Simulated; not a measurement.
# Band structure of HfO₂

A single layer of HfO₂ with a hexagonal cell, 1.9 Å from its lowest to its highest nuclei; a = 3.252 Å in the plane. These bands were computed with PBE (a plane-wave cutoff of 420 eV and 6 × 6 × 1 k-points). Dots are the computed points. Zero is the top of the valence band.

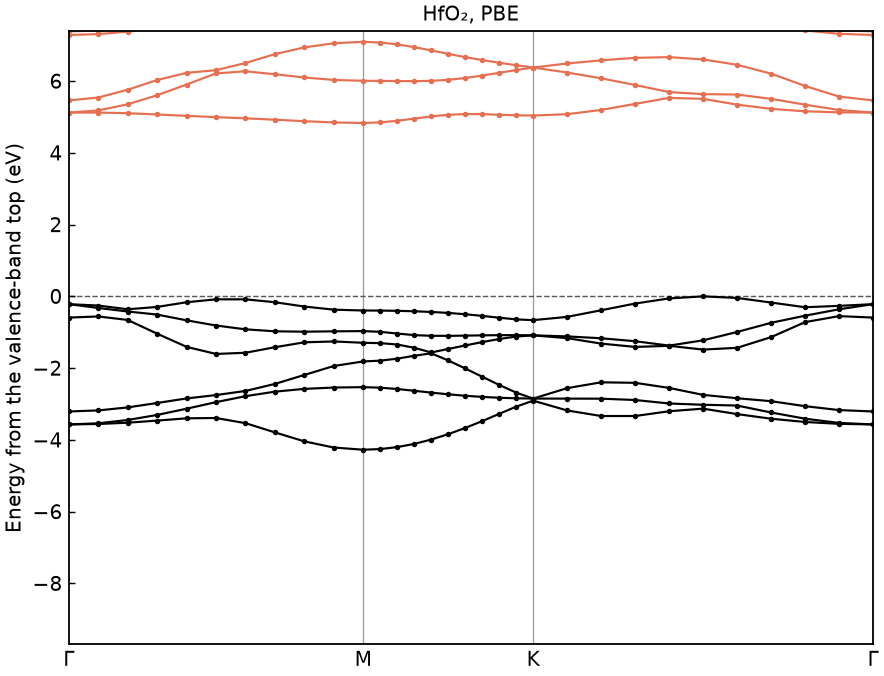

**Where on the path is the highest filled state?** Between Γ and K (about 50 % of the way from Γ).

**Where is the bottom of the conduction band?** At M.

**Is the gap on this path direct, and how large is it?** Indirect, 4.83 eV; the smallest vertical gap is 5.04 eV.

PBE as a rule gives too small a gap, so the measured one is probably larger. Spin–orbit coupling is left out.

Measured cost: 2.8 s on 4 threads of Arm Neoverse V2, shared host (SCF and bands, PBE, HfO2, 3 atoms, k-mesh 6×6×1, cutoff 420 eV).
